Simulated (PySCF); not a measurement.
**C3H9AlN2O (SMILES C[O][Al]1[NH]CC[NH]1): density, localisation and related maps**

Input

```
{"job": {"kind": "nmr", "xc": "PBE0", "basis": "pcSseg-1"}, "charge": 0, "multiplicity": 1}
C      3.333367     0.024192     0.951052
O      1.992457     0.013210     0.575276
Al     0.415772     0.001996     0.130040
N     -0.392971    -0.578459    -1.346680
C     -1.777220    -0.133117    -1.286529
C     -2.196604     0.108289     0.178872
N     -1.056190     0.567266     0.958356
H      3.511745     0.813681     1.685610
H      3.607269    -0.937143     1.393595
H      3.967566     0.204508     0.079142
H     -0.129443    -0.906928    -2.262360
H     -1.913886     0.801720    -1.847182
H     -2.447274    -0.884053    -1.723763
H     -3.003399     0.852179     0.193414
H     -2.601112    -0.828107     0.587391
H     -1.317675     0.889712     1.876644
```

Run with:

```sh
OMP_NUM_THREADS=1 python probes_run.py task.json out
```

Geometry: GFN2-xTB.

Level of theory: PySCF, PBE0/pcSseg-1, SCF density, gas phase, non-relativistic.

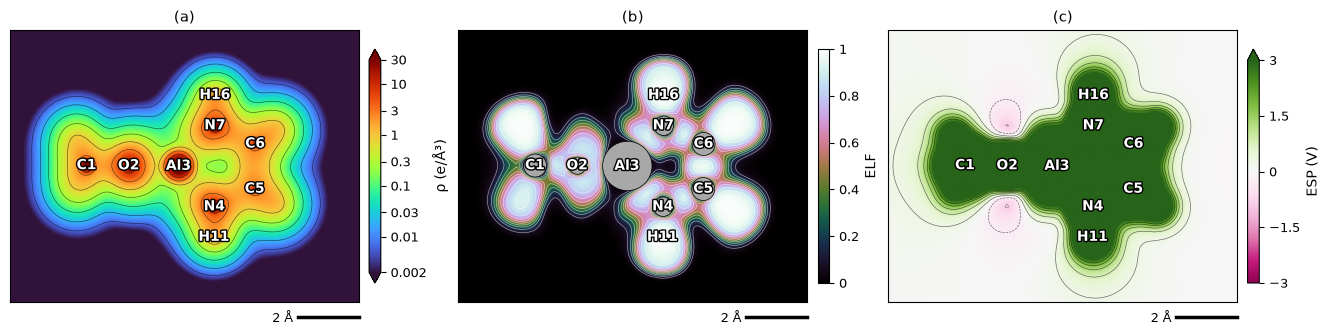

Figure 1. (a) electron density; (b) ELF; (c) molecular electrostatic potential on the plane of atoms N4, Al3 and N7. Grey discs cover the atomic cores in the ELF map.

**Describe what can be read from this map.**

The section cuts through C, O, Al, N and H sites.
C–O (1.39 Å): ρ at the midpoint is about 2.1 e/Å³, with its minimum of 1.7 e/Å³ about 0.5 Å from C; the ELF peaks at about 0.90 between the atoms; a polar covalent bond.
C–N (1.46 Å): ρ is about 1.9 e/Å³ halfway; the ELF peaks at about 0.90 between the atoms (localised, covalent bonding).
C–C (1.54 Å): ρ at the midpoint is about 1.6 e/Å³; the ELF peaks at about 0.95 between the atoms: a shared electron pair.
Al–O (1.64 Å): the density is about 0.88 e/Å³ at the midpoint; the ELF peaks at about 0.85 in the valence shell of O, 0.6 Å from its nucleus, and is about 0.30 at the midpoint.
Al–N (1.78 Å): the density is about 0.82 e/Å³ at the midpoint; the ELF peaks at about 0.90 in the valence shell of N, 0.7 Å from its nucleus, and is about 0.65 at the midpoint.
The ELF also peaks beside O2, away from the bonds: lone-pair regions.
In this plane, outside the dense part of the molecule, the potential is most negative (−0.8 V) near O2.

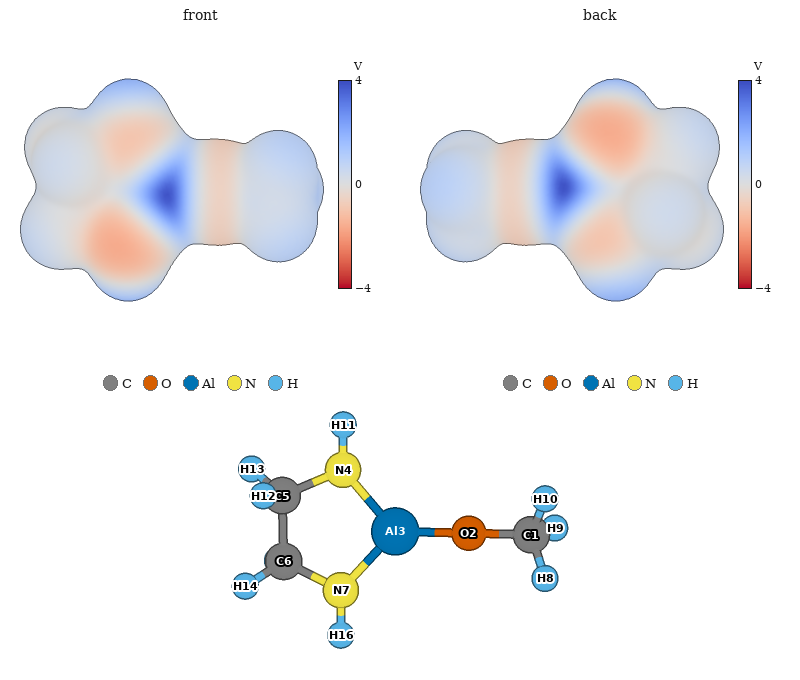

Figure 2. The molecular electrostatic potential painted on the density surface at 0.004 e/bohr³, seen from the front and from behind; red is negative and blue positive. The bare structure is drawn below in the same view.

**Which sites attract a positive test charge, and which a negative one?**

A positive charge is drawn to the negative regions and a negative charge to the positive ones. The most negative region (about −1.6 V) lies over N4 and N7, the most positive (about +3.5 V) over Al3.

Cost: the PBE0/pcSseg-1 NMR shielding run behind this (16 atoms in its input) needed 22 s on one thread of Arm Neoverse V2, with a peak memory of 0.75 GiB. The host was shared with other jobs.
